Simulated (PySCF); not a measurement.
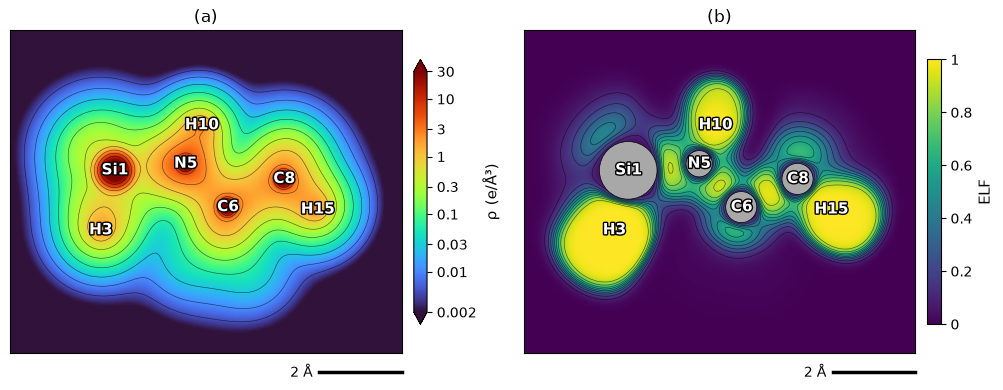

Figure. C4H13NSi (SMILES [H][Si]([H])([H])NC(C)(C)C). (a) electron density; (b) electron localisation function on the plane of atoms C6, C8 and H15. Grey discs cover the atomic cores in the ELF map.

Geometry: PBE0-D3(BJ)/def2-SVP.

These are results of PySCF, PBE0/pcSseg-1, SCF density, gas phase, non-relativistic, not measurements.

```
atom    x (Å)    y (Å)    z (Å)
  Si   0.1278   2.0835   1.2156
   H   0.1484   2.1532   2.7141
   H   1.5385   2.0748   0.7291
   H  -0.5243   3.3506   0.7466
   N  -0.6646   0.6655   0.6213
   C  -0.1181  -0.4134  -0.2083
   C   1.0475  -1.1062   0.5061
   C  -1.2381  -1.4255  -0.4431
   C   0.3544   0.1393  -1.5573
   H  -1.6266   0.5132   0.8982
   H   1.4456  -1.9407  -0.0923
   H   1.8738  -0.4009   0.6852
   H   0.7189  -1.4994   1.4800
   H  -1.5948  -1.8400   0.5135
   H  -0.8882  -2.2622  -1.0654
   H  -2.0892  -0.9510  -0.9572
   H   1.1594   0.8775  -1.4192
   H  -0.4775   0.6373  -2.0777
   H   0.7444  -0.6621  -2.2044
```

Q: What does the map show?

A: The plane passes through Si, H, N and C nuclei. C–N (1.47 Å): ρ at the midpoint is about 1.8 e/Å³; the ELF peaks at about 0.90 between the atoms (a shared electron pair). C–C (1.53 Å): the density is about 1.7 e/Å³ at the midpoint; the ELF peaks at about 0.95 between the atoms; localised, covalent bonding. Si–N (1.73 Å): the density is about 1.1 e/Å³ at the midpoint; the ELF peaks at about 0.90 between the atoms (a polar covalent bond). N–H (1.01 Å): ρ is about 2.8 e/Å³ halfway; the ELF climbs to about 1 towards the hydrogen, as it does in any bond to H: an ordinary covalent bond to hydrogen. C–H (1.10 Å): ρ is about 1.9 e/Å³ halfway; the ELF climbs to about 1 towards the hydrogen (a covalent bond by its length).

Run time: the PBE0/pcSseg-1 NMR shielding run behind this (19 atoms in its input) took 29 s of wall time on one thread of Arm Neoverse V1, with a peak memory of 1.1 GiB. The host was shared with other jobs, which can slow a run.
